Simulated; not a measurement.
# CH₂OSSi (SMILES O=C1[SiH2]S1): what the fields show

Input

```
crystal:
  periodic: [false, false, false]
  atoms:
    - {symbol: O, position_ang: [-0.643697, -2.092410, 0.525565]}
    - {symbol: C, position_ang: [-0.446641, -0.987653, 0.160775]}
    - {symbol: Si, position_ang: [0.433638, 0.620611, -0.007499]}
    - {symbol: S, position_ang: [-1.419007, 0.152066, -0.934311]}
    - {symbol: H, position_ang: [1.640609, 0.720633, -0.858204]}
    - {symbol: H, position_ang: [0.435097, 1.586762, 1.113673]}
basis:
  gaussian: {orbitals: def2-TZVPP}
hamiltonian: {xc: pbe0, dispersion: d4}
output: {orbitals: {seedname: orbitals}}
```

Command:

```sh
dft run in.yaml --threads 2 --pin off --events-out ev --progress --plain --max-ram 4352MiB
```

Geometry: PBE0-D4/def2-TZVP.

These are results of an electronic-structure code, RKS PBE0-D4/def2-TZVPP, not measurements.

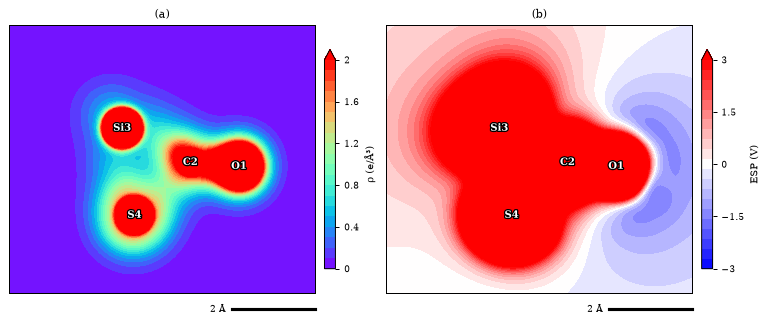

Figure 1. (a) total electron density; (b) molecular electrostatic potential on the plane of atoms C2, S4 and Si3.

Q: Read the bonding off the picture.

A: Atoms in the plane: O, C, Si and S. C–O (1.18 Å): ρ at the midpoint is about 3.6 e/Å³. C–Si (1.84 Å): ρ at the midpoint is about 0.93 e/Å³. C–S (1.86 Å): the density is about 1.1 e/Å³ at the midpoint. Si–S (2.12 Å): ρ is about 0.78 e/Å³ halfway. In this plane, outside the dense part of the molecule, the potential is most negative (−1.5 V) near O1.

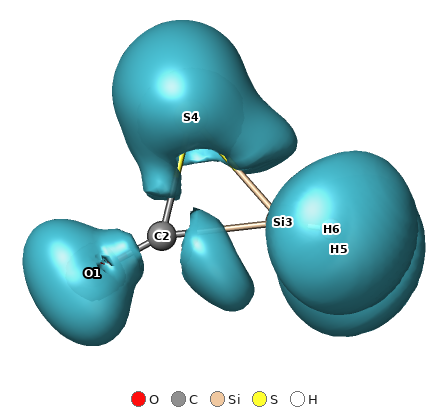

Figure 2. Isosurface of the electron localisation function at 0.75 (cyan), seen across its widest extent. Only the valence region is drawn (cores and ρ < 0.01 e/Å³ removed).

Q: Describe the localisation domains.

A: The surface consists of one region between bonded C–Si atoms (shared pairs), two regions around hydrogen nuclei, one region on O in which the atom's valence shell and bonds are merged and one region on S in which the atom's valence shell and bonds are merged. Along the contacts the grid gives the following. C–O (1.18 Å): the ELF peaks at about 0.85 between the atoms (a multiple bond). C–Si (1.84 Å): the ELF peaks at about 0.90 between the atoms; a shared electron pair.

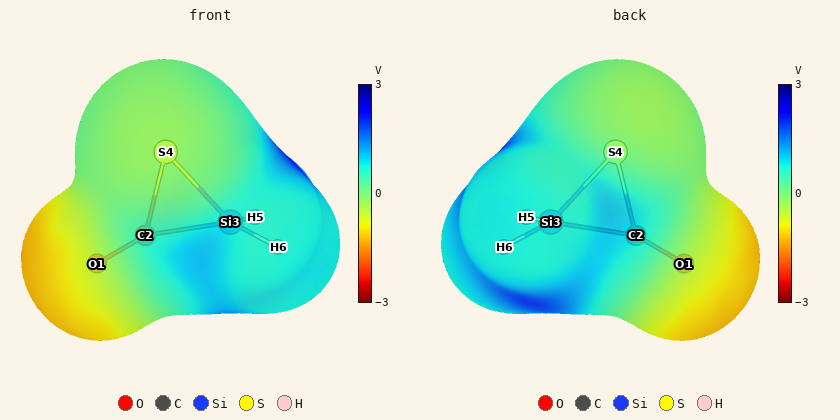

Figure 3. The molecular electrostatic potential painted on the density surface at 0.002 e/bohr³, seen from the front and from behind; red is negative and blue positive.

Q: Which sites attract a positive test charge, and which a negative one?

A: A positive charge is drawn to the negative regions and a negative charge to the positive ones. The most negative region (about −1.3 V) lies over O1, the most positive (about +2.1 V) over Si3. O1 is a likely acceptor of a hydrogen bond.

The PBE0-D4/def2-TZVPP run behind this (6 atoms in its input) needed 2.3 s of wall time on 2 threads of AMD EPYC 7R43. The host was shared with other jobs. The program was a development build.
